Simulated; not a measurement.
**Y (model cell, started as body-centred cubic): a soft mode frozen in**

Wanted: the energy along a soft mode of Y (model cell, started as body-centred cubic) and the structure at the end.

Calculated with an electronic-structure code; DFT PBE, scalar-relativistic, plane waves, PAW; PAW set soft_1.

This is not the structure that Y takes at ambient pressure and room temperature (hexagonal, No. 194); it is a model or a phase of other conditions.

### Step 1. The starting structure

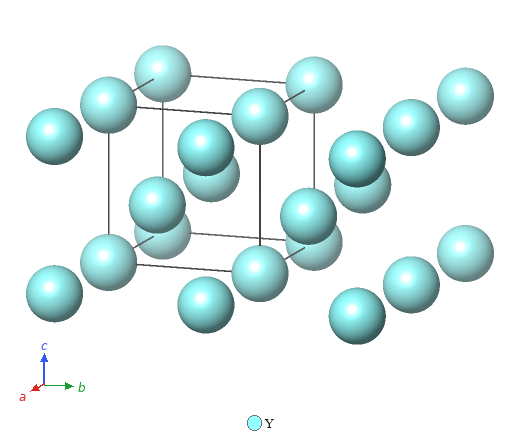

Start, viewed slightly off an axis; yttrium teal. 2×2×1 cells are drawn. This picture shows the conventional cell, with its axes. Some periodic images of atoms are drawn too.

Coordinates:

```cif
data_structure
_symmetry_space_group_name_H-M 'Im-3m'
_symmetry_Int_Tables_number 229
_cell_length_a 4.0400
_cell_length_b 4.0400
_cell_length_c 4.0400
_cell_angle_alpha 90.000
_cell_angle_beta 90.000
_cell_angle_gamma 90.000
_cell_volume 65.94
loop_
_atom_site_label
_atom_site_type_symbol
_atom_site_symmetry_multiplicity
_atom_site_Wyckoff_symbol
_atom_site_fract_x
_atom_site_fract_y
_atom_site_fract_z
_atom_site_occupancy
Y1 Y 2 a 0.00000 0.00000 0.00000 1
```

### Step 2. Phonons on a q mesh

The cell comes from relaxations at this level that are not shown. Stability and thermal properties need the whole zone. Linear response on a 4×4×4 q mesh gives force constants as far as a supercell of that size would.

Contents of input.yaml:

```yaml
crystal:
  lattice:
    - [-2.0199948569, 2.0199948569, 2.0199948569]
    - [2.0199948569, -2.0199948569, 2.0199948569]
    - [2.0199948569, 2.0199948569, -2.0199948569]
  atoms:
    - { symbol: "Y", position: [0.0, 0.0, 0.0] }
kpoints:
  mp_grid: { grid: [16, 16, 16] }
hamiltonian:
  xc: pbe
  pseudopotentials: { kind: paw, paw: { folder: soft_1 } }
scf:
  occupations: { method: methfessel_paxton, width: 0.2 }
output:
  eigenvalues: true
phonons:
  method: dfpt
  qmesh: [4, 4, 4]
  temperatures: { t_max: 1000, t_step: 50 }
  qpath:
    path:
      - [[0.0, 0.0, 0.0], [0.5, -0.5, 0.5], [0.0, 0.0, 0.5], [0.0, 0.0, 0.0], [0.25, 0.25, 0.25], [0.5, -0.5, 0.5]]
      - [[0.25, 0.25, 0.25], [0.0, 0.0, 0.5]]
    npoints: 10
```

Command:

```console
$ dft run input.yaml --threads 8 --pin off --max-ram 16384MiB --backend cpu --events-out ev --progress --plain --runs-dir out
```

Numbers of over 12 decimals in the logs are rounded to 6 here.

What it wrote:

```text
Engine: dft, aarch64-unknown-linux-gnu
Pseudopotentials: kind: paw
Pseudopotential: Y, paw, valence charge 11, recommended cutoff 420 eV (normal), soft_1/Y.paw
Functional definition: PBE
  parameter kappa = 0.804
  parameter beta = 0.066725
  exchange = pbe_x(kappa = kappa, mu = beta*pi^2/3)
  correlation = pbe_c(beta = beta)
Crystal: 1 atoms, lattice volume = 32.969 Å³
Basis set: ecut = 420 eV, 627 PW (Γ), exchange–correlation on 48×48×48 points (8 copies of the dense FFT grid, shifted against one another)
Bands: 10, of which v1, the nominal top of the filled ones, is band 6 counted from 1 (5 counted from 0)
Symmetry: 48 space group operations
k-points: 145 of 4096
Non-local potential: Y, projectors of the file, l = 0: 3, l = 1: 2, l = 2: 2, l = 3: 1
PAW form: soft (Blöchl's): semilocal exchange-correlation on the pseudo side does not see the compensation charge
PAW one-centre angular grid: Y, 590 points (default); XC on 64 Gauss nodes
Initial density: superposition of atomic densities (chi_scale 0.1, normalization cell)
Initial wavefunctions: pseudopotential atomic-orbital guess
Functional: x = pbe(κ = 0.804, μ = 0.219515), c = pbe(β = 0.066725)
SCF iter   1: F=—  HF=-3848.596222 eV  |F-HF|=—  |Δ(HF+E_count)|=         —  Δρ=1.54e-2  dr2=1.18e-1  ethr=3.10e-3  ⟨swp⟩=4.9  Hψ=8110  notcnv=0
preconditioner: auto → Kerker (q_TF=auto, 2.272 Å⁻¹)  [metal: Δε(μ)=0.014 eV  Ē_g=4.404 eV  σ=0.200 eV  W_gap=0.06  n_scr=12 (ndim 8)  ℏωp=11.2 eV  f_vac=0.000  D(μ)=2.66/eV (n_scr^D=42)]
SCF iter   2: F=—  HF=-3848.578613 eV  |F-HF|=—  |Δ(HF+E_count)|=   1.76e-2  S|Δr|=    0.00e0  Δρ=9.98e-3  dr2=4.99e-2  ethr=1.07e-3  ⟨swp⟩=1.0  Hψ=2610  notcnv=0
SCF iter   3: F=—  HF=-3848.567295 eV  |F-HF|=—  |Δ(HF+E_count)|=   1.13e-2  S|Δr|=    0.00e0  Δρ=1.42e-3  dr2=5.77e-4  ethr=4.53e-4  ⟨swp⟩=2.6  Hψ=2216  notcnv=0
SCF iter   4: F=—  HF=-3848.567341 eV  |F-HF|=—  |Δ(HF+E_count)|=   4.57e-5  S|Δr|=    0.00e0  Δρ=2.00e-4  dr2=9.93e-6  ethr=5.25e-6  ⟨swp⟩=1.4  Hψ=1559  notcnv=0
SCF iter   5: F=—  HF=-3848.567344 eV  |F-HF|=—  |Δ(HF+E_count)|=   3.34e-6  S|Δr|=    0.00e0  Δρ=4.44e-5  dr2=3.07e-7  ethr=9.03e-8  ⟨swp⟩=2.4  Hψ=2257  notcnv=0
SCF iter   6: F=—  HF=-3848.567345 eV  |F-HF|=—  |Δ(HF+E_count)|=   3.54e-7  S|Δr|=    0.00e0  Δρ=6.03e-6  dr2=6.34e-9  ethr=2.79e-9  ⟨swp⟩=2.1  Hψ=2070  notcnv=0
SCF iter   7: F=—  HF=-3848.567345 eV  |F-HF|=—  |Δ(HF+E_count)|=   6.24e-9  S|Δr|=    0.00e0  Δρ=1.17e-6  dr2=3.11e-10  ethr=5.76e-11  ⟨swp⟩=2.8  Hψ=2200  notcnv=0
SCF iter   8: F=-3848.567345 eV  HF=-3848.567345 eV  |F-HF|=1.82e-12  |Δ(HF+E_count)|=  2.20e-10  S|Δr|=    0.00e0  Δρ=1.33e-7  dr2=2.48e-12  ethr=1.00e-12  ⟨swp⟩=4.4  Hψ=6446  notcnv=0
SCF 1 converged in 8 iterations: F = -3848.567345 eV  dr2 = 2.48e-12
  greatest PAW one-centre occupation: 0.993 electrons in one spin orbital (limit 2), on the Y atom at site 0 (counted from 0), in its partial waves of l = 0
NSCF: frozen V_eff on 145 k-points
NSCF: frozen V_eff on 349 k-points
DFPT response loops at q = (0, 0, 0) (fractional): preconditioner auto → Kerker (q_TF=auto, 2.272 Å⁻¹) (partly filled bands, converged f_vac=0.000); β = 1.00, the filter's whole step (`scf.mixing.beta` (0.50) is not read by the response loops under this deck's `scf.mixing.preconditioner`; to damp them name `kerker` or `kerker_dos`, under which they read `scf.mixing.beta`, and type it under 1.00, their step now; both keys bind the ground state too); Broyden in place of MSR1
NSCF: frozen V_eff on 4352 k-points
DFPT response loops at q = (0, 0, 0.25) (fractional): mixed as the last ones told, above
NSCF: frozen V_eff on 2196 k-points
DFPT response loops at q = (0, 0, -0.5) (fractional): mixed as the last ones told, above
NSCF: frozen V_eff on 8192 k-points
DFPT response loops at q = (0, 0.25, 0.25) (fractional): mixed as the last ones told, above
NSCF: frozen V_eff on 1178 k-points
DFPT response loops at q = (0.25, 0.25, 0.25) (fractional): mixed as the last ones told, above
NSCF: frozen V_eff on 2320 k-points
DFPT response loops at q = (0.25, 0.25, -0.25) (fractional): mixed as the last ones told, above
NSCF: frozen V_eff on 4352 k-points
DFPT response loops at q = (0.25, -0.5, -0.5) (fractional): mixed as the last ones told, above
NSCF: frozen V_eff on 698 k-points
DFPT response loops at q = (-0.5, -0.5, -0.5) (fractional): mixed as the last ones told, above
SCF converged after 8 iterations
Stability not checked: this state was not tested for a lower state beside it, because cold or Methfessel-Paxton smearing, or corrected tetrahedra, fill the levels in a way that the test cannot read (fill_not_monotonic; see scf.lower_state_search)
Free energy (F): -3848.567345 eV
Harris-Foulkes:  -3848.567345 eV  (|F-HF|=1.82e-12)
Internal energy: -3848.564847 eV  (E = F + TS)
E sigma→0 (E₀):  -3848.566720 eV
Entropy (-TS):   -0.002498 eV (-2.498 meV/atom)
Fermi energy:    9.476635 eV
--- Per-component energies (eV) ---
  E_band       = -122.123265
  E_kinetic    = 315.084967
  E_local      = -602.682876  (includes V_loc(G=0)·N_el)
  E_nonlocal   = 26.867854
  E_hartree    = 190.845298
  E_xc         = -178.274824
  E_vxc        = -204.997140  (∫ρ·V_xc dr)
  E_paw        = -2815.645339  (= ΣΔE_a)
  E_vpaw       = -38.086691  (= ΣTr[D̂ρ^β])
  E_aug_tail   = 0.000022  (compensation charges beyond the density's cutoff)
  E_ewald      = -784.759950
  E_smearing   = -0.002498  (= −TS)
  E_closure    = 0.000000  (closes the sum)
  Σ components = -3848.567345   (vs F -3848.567345, Δ=0.00e0)
--- Band table (eV; the first three rows and the last of 145) ---
  k-point 0: bands = ["-33.3709", "-13.0806", "-13.0806", "-13.0806", "4.6982", "11.1273", "11.1273", "11.1273", "13.0330", "13.0330"]
  k-point 1: bands = ["-33.3684", "-13.1024", "-13.0874", "-13.0807", "4.7993", "11.0520", "11.0941", "11.2250", "12.9147", "13.0309"]
  k-point 2: bands = ["-33.3612", "-13.1640", "-13.1067", "-13.0810", "5.0930", "10.8498", "10.9542", "11.5148", "12.6995", "13.0332"]
  k-point 144: bands = ["-33.2557", "-13.4583", "-13.4583", "-13.4583", "8.0162", "8.0162", "14.7204", "14.7204", "14.7204", "14.8892"]
--- Phonons (Γ-DFPT): 1 representative perturbation + reference (Σ response iterations 3) ---
  ASR residual: 1.681e-5 → 0.000e0 eV/Å²; symmetrization residual: 2.494e-13 eV/Å²
  ASR residual per site (eV/Å²): 1.68e-5
  Γ frequencies (cm⁻¹): 0.00 0.00 0.00
--- Phonons (arbitrary-q DFPT): 8 irreducible q on the 4×4×4 mesh ---
  q = [0.0000, 0.0000, 0.0000] (star 1, of the zone-centre solve; hermiticity 5.44e-9, symmetrization 1.40e-8): 0.00 0.00 0.00
  q = [0.0000, 0.0000, 0.2500] (star 12, 2 solved perturbations in 3336 linear systems a pass and spin channel, the states on 2176 of 4096 k-point pairs; hermiticity 4.42e-7, symmetrization 2.21e-7): -42.92 56.89 88.42
  q = [0.0000, 0.0000, -0.5000] (star 6, 2 solved perturbations in 1719 linear systems a pass and spin channel, the states on 1098 of 4096 k-point pairs; hermiticity 2.73e-7, symmetrization 1.01e-7): -68.10 84.22 120.51
  q = [0.0000, 0.2500, 0.2500] (star 24, 2 solved perturbations in 6272 linear systems a pass and spin channel, the states on 4096 of 4096 k-point pairs; hermiticity 3.42e-6, symmetrization 1.03e-13): -57.09 89.20 119.73
  q = [0.2500, 0.2500, 0.2500] (star 2, 1 solved perturbation on 589 of 4096 k-point pairs; hermiticity 1.79e-8, symmetrization 8.97e-9): 94.89 94.89 94.89
  q = [0.2500, 0.2500, -0.2500] (star 6, 2 solved perturbations in 1808 linear systems a pass and spin channel, the states on 1160 of 4096 k-point pairs; hermiticity 3.63e-7, symmetrization 1.94e-7): 46.47 76.77 76.77
  q = [0.2500, -0.5000, -0.5000] (star 12, 2 solved perturbations in 3336 linear systems a pass and spin channel, the states on 2176 of 4096 k-point pairs; hermiticity 5.53e-9, symmetrization 6.35e-9): 62.22 106.74 132.97
  q = [-0.5000, -0.5000, -0.5000] (star 1, 1 solved perturbation on 349 of 4096 k-point pairs; hermiticity 2.45e-8, symmetrization 1.23e-8): 137.55 137.55 137.55
  sum rule: each row above includes the acoustic sum rule's correction from the zone centre's row sums; it moved no ω² by more than (0.23 cm⁻¹)²
  mesh force constants: q→R imaginary residual 0.00e0; ASR residual 1.681e-5 → 0.000e0 eV/Å²; symmetrization residual 1.332e-15 eV/Å²
  interpolated dispersion: 62 rows × 3 modes
  density of states and harmonic sums: on the 24×24×24 q-mesh, interpolated from the force constants of a 4×4×4 supercell (no non-analytic term)
  largest difference from the sums on the solved wave vectors: F 2.15e-3 eV, S 8.49e-6 and C_V 3.89e-6 eV/K
  zero-point energy: 0.012986 eV/cell   skipped modes (ω ≤ 0): 285, of them read as no rigid motion or as one in doubt: 282 (7.481e-1 modes/cell left out, lowest -68.10 cm⁻¹)   left out of the sums: 2.49e-1 of the cell's modes: C_V's classical limit lies that fraction below 3 k_B per atom; for a crystal, a wire or a layer, F and S can be off by more, and a phonons.interpolated_qmesh denser along its periods is the remedy for the sampling
```

It took 64 s on 8 threads of Arm Neoverse V1, shared host; peak memory 2.8 GiB.

Numbers from this step:

- volume per atom: 32.97 Å³
- gap on the k-mesh: 0 eV
- sum-rule residual before enforcement: 1.68e-5 eV/Å²
- lowest frequency on the path: -68.10 cm⁻¹
- highest frequency on the path or at a solved wavevector: 137.8 cm⁻¹
- lowest mode on the q mesh (acoustic modes at Γ apart): -68.1 cm⁻¹

Frequencies (cm⁻¹) solved at each irreducible wavevector; negative means imaginary. Frequencies by wavevector, by row:

```csv
q in reciprocal lattice units,star,mode 1,mode 2,mode 3
0 0 0,1,0,0,0
0 0 0.25,12,-42.9,56.9,88.4
0 0 -0.5,6,-68.1,84.2,120.5
0 0.25 0.25,24,-57.1,89.2,119.7
0.25 0.25 0.25,2,94.9,94.9,94.9
0.25 0.25 -0.25,6,46.5,76.8,76.8
0.25 -0.5 -0.5,12,62.2,106.7,133
-0.5 -0.5 -0.5,1,137.6,137.6,137.6
```

Interpolated from a 4×4×4 q mesh. The phonon branches at the labelled points (cm⁻¹):

```csv
point,branch 1,branch 2,branch 3
Γ,0,0,0
H,138,138,138
N,-68,84,120
Γ,0,0,0
P,95,95,95
H,138,138,138
jump to P,95,95,95
N,-68,84,120
```

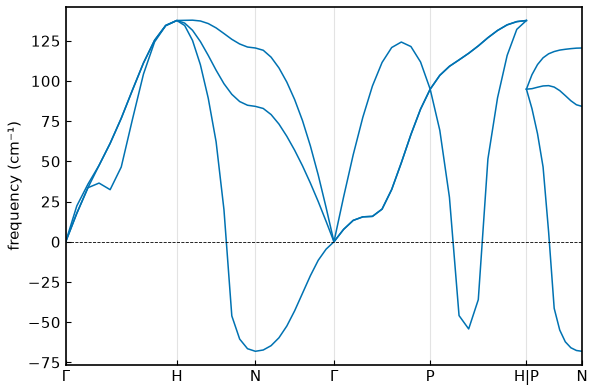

Phonon branches along the path.

Symmetry leaves 8 wavevectors to solve. The lowest mode among them, the acoustic zeros apart, lies at q = (0, 0, -0.5) and is imaginary, 68.1i cm⁻¹, so the energy falls along it.

### Step 3. The mode frozen in, largest atomic shift 0 Å

The mode followed lies at q = (0, 0.25, 0.25) with frequency 57.1i cm⁻¹, one of the unstable modes though not the softest. At small amplitude the distorted cell has space group no. 11 by a symmetry search on the positions. The undistorted cell that holds it gives the zero of energy on the same k mesh.

System of this step: Y (model cell, started as body-centred cubic). The structure is cubic, space group Im-3m (No. 229). The conventional cell has a = 4.040 Å, b = 4.040 Å, c = 4.040 Å, α = 90.00°, β = 90.00°, γ = 90.00°. Nearest to Y lie 8 Y at 3.50 Å.

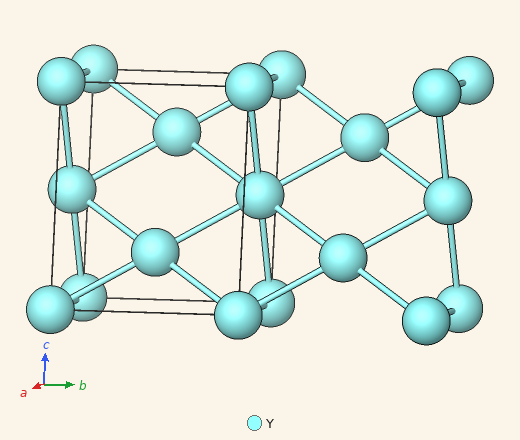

The cell of this step (yttrium light teal). 1×2×1 cells are drawn. Some periodic images of atoms are drawn too.

input.yaml, the sections that differ from step 2:

```yaml
crystal:
  lattice:
    - [-2.0199948569, 2.0199948569, 2.0199948569]
    - [0.0, -4.0399897138, 4.0399897138]
    - [6.0599845707, 2.0199948569, 2.0199948569]
  atoms:
    - { symbol: "Y", position: [0.0, 0.0, 0.0] }
    - { symbol: "Y", position: [0.75, 0.5, 0.25] }
    - { symbol: "Y", position: [0.5, 0.0, 0.5] }
    - { symbol: "Y", position: [0.25, 0.5, 0.75] }
kpoints:
  mp_grid: { grid: [12, 8, 6] }
output:
  forces: true
  stress: true
  eigenvalues: true
# hamiltonian, scf: as in step 2
# phonons: removed
```

What it wrote:

```text
[...]
Crystal: 4 atoms, lattice volume = 131.878 Å³
Basis set: ecut = 420 eV, 2565 PW (Γ), exchange–correlation on 48×80×90 points (8 copies of the dense FFT grid, shifted against one another)
Bands: 27, of which v1, the nominal top of the filled ones, is band 22 counted from 1 (21 counted from 0)
Symmetry: 16 space group operations
[...]
k-points: 190 of 576
[...]
k-point 0: bands = [... 18 lower, 8.0223, 8.0223, 9.3302, 9.3302, 9.6474, 9.8221, 9.8221, 10.1937, ... 6 higher]
  k-point 1: bands = [... 18 lower, 7.6248, 8.5779, 9.2382, 9.5863, 9.6086, 9.6471, 9.9722, 10.0756, ... 6 higher]
  k-point 2: bands = [... 18 lower, 7.9946, 8.8842, 9.3079, 9.3079, 9.6004, 9.8023, 9.9808, 10.1863, ... 6 higher]
  k-point 189: bands = [... 18 lower, 8.4091, 8.4091, 8.8846, 8.8846, 9.6471, 9.6471, 10.1940, 10.1940, ... 6 higher]
[key lines of the parts left out:]
SCF converged after 6 iterations
Free energy (F): -15394.269604 eV
Fermi energy:    9.479017 eV
P = ⅓ Tr σ = 0.0069 GPa (0.069 kbar)
```

The job ended after 5.9 s (8 threads; peak memory 0.89 GiB).

This step gave:

```yaml
pressure: 0.006932 GPa
energy_from_the_undistorted_cell: 0 meV/atom
```

The run ends at a pressure of 0.01 GPa.

### Step 4. The mode frozen in, largest atomic shift 0.22 Å

The atoms are moved along the unstable eigenvector, the largest shift by 0.22 Å, with the cell fixed.

input.yaml, the sections that differ from step 3:

```yaml
crystal:
  lattice:
    - [-2.0199948569, 2.0199948569, 2.0199948569]
    - [0.0, -4.0399897138, 4.0399897138]
    - [6.0599845707, 2.0199948569, 2.0199948569]
  atoms:
    - { symbol: "Y", position: [-0.057643555, 0.0, 0.0088869399] }
    - { symbol: "Y", position: [0.807643555, 0.5, 0.2411130601] }
    - { symbol: "Y", position: [0.557643555, 0.0, 0.4911130601] }
    - { symbol: "Y", position: [0.192356445, 0.5, 0.7588869399] }
# kpoints, hamiltonian, scf, output: as in step 3
```

What it wrote:

```text
[...]
Crystal: 4 atoms, lattice volume = 131.878 Å³
Basis set: ecut = 420 eV, 2565 PW (Γ), exchange–correlation on 48×80×90 points (8 copies of the dense FFT grid, shifted against one another)
Bands: 27, of which v1, the nominal top of the filled ones, is band 22 counted from 1 (21 counted from 0)
Symmetry: 4 space group operations
[...]
k-points: 190 of 576
[...]
k-point 0: bands = [... 18 lower, 8.0299, 8.0468, 9.3239, 9.3241, 9.7217, 9.7357, 9.9443, 10.2050, ... 1 higher]
  k-point 1: bands = [... 18 lower, 7.6453, 8.5550, 9.2378, 9.5588, 9.5740, 9.8167, 9.9629, 10.0877, ... 1 higher]
  k-point 2: bands = [... 18 lower, 8.0176, 8.7710, 9.2988, 9.3100, 9.7100, 9.8177, 9.9669, 10.1596, ... 1 higher]
  k-point 189: bands = [... 18 lower, 8.4708, 8.4708, 8.8341, 8.8341, 9.7020, 9.7020, 10.0592, 10.0592, ... 1 higher]
[key lines of the parts left out:]
SCF converged after 7 iterations
Free energy (F): -15394.309908 eV
Fermi energy:    9.409674 eV
P = ⅓ Tr σ = -0.1452 GPa (-1.452 kbar)
```

The job ended after 4.9 s (8 threads; peak memory 0.82 GiB; 37 s of CPU time).

Numbers from this step:

```yaml
pressure: -0.1452 GPa
energy_from_the_undistorted_cell: -9.729 meV/atom
```

The energy, extrapolated to zero smearing, is -9.73 meV/atom against the undistorted cell.

The run ends at a pressure of -0.15 GPa, with forces up to 0.27 eV/Å.

### Step 5. Energy along the mode, all amplitudes (two of the runs are shown above)

An imaginary frequency means negative curvature, so the energy should fall and then rise again as anharmonic terms take over.

This step gave:

```yaml
depth_at_the_lowest_point_sampled: 9.729 meV/atom
largest_atomic_shift_at_that_point: 0.22 Å
```

The energy from the parent by largest atomic shift:

```csv
largest atomic shift (Å),energy from the parent (meV/atom)
0.000,0
0.040,-0.878
0.080,-3.11
0.140,-7.08
0.220,-9.73
0.320,-2.79
0.450,32.9
```

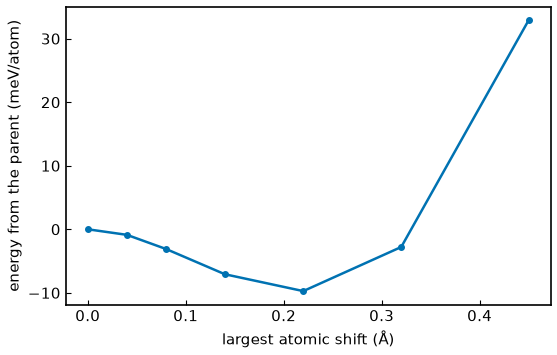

Energy from the parent against largest atomic shift.

Displacement at unit largest shift by atom:

```csv
atom,x (Å),y (Å),z (Å),size
Y1,0.77,-0.45,-0.45,1.00
Y2,-0.77,0.45,0.45,1.00
Y3,-0.77,0.45,0.45,1.00
Y4,0.77,-0.45,-0.45,1.00
```

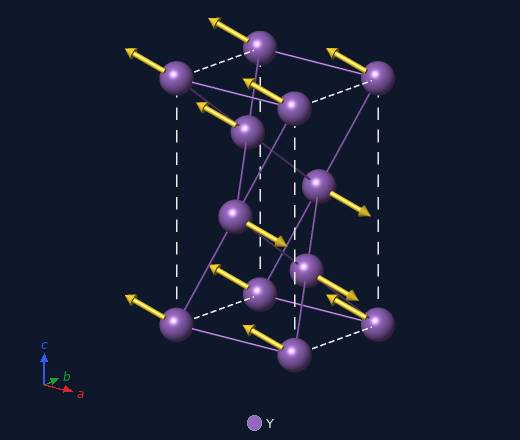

Displacement at unit largest shift as arrows, the longest 1.00 Å. Some periodic images of atoms are drawn too.

The lowest of the steps tried is at 0.22 Å, 9.73 meV/atom below the parent; the bottom of the well need not coincide with a step.

(Continued in part 2 of 3.)

[Logs are printed without paths, hosts, clocks, repeated set-up lines and the standing remarks that a program may print on its own settings, such as how far it seeks lower states.]

[Hosts, paths, dates, database ids (printed as entryN), source tags and the programs' standing remarks are cut or masked in the printed files.]
